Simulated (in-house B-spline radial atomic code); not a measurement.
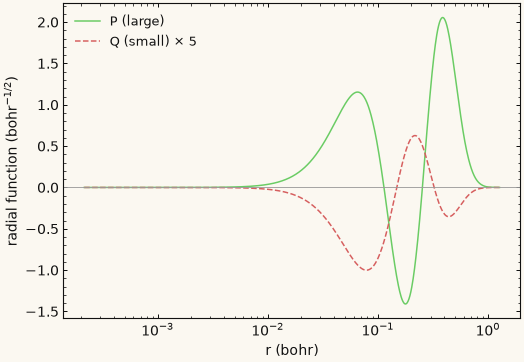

The Np⁹²⁺ ion in the configuration 5d1 (open shells shared over both j by 2j + 1). The calculation used an in-house B-spline radial code at this level: Dirac-Hartree-Fock, average of configuration, Fermi nucleus, basis-set limit.

```
Z = 93
electrons = 1.0
configuration = 5d1
hamiltonian = dirac
method = hf
spin_polarised = False
nucleus = fermi
rms_radius = 5.743554869145866
mass_number = 237
atomic_mass = 237.04817164
speed_of_light = 137.035999084
```

The plot shows the large and small radial components of the 5d5/2 spinor.

What does the plot show?

Answer. The spinor has κ = −3: the large component has l = 2 and 2 radial nodes (r = 0.113 and 0.253 bohr), the small one has l = 3. The small component carries 0.47 % of the norm; ⟨r⟩ = 0.363 bohr and the eigenvalue is −4789 eV.

Timing: the calculation behind this took 0.1 s of wall time on one thread (processor not recorded).
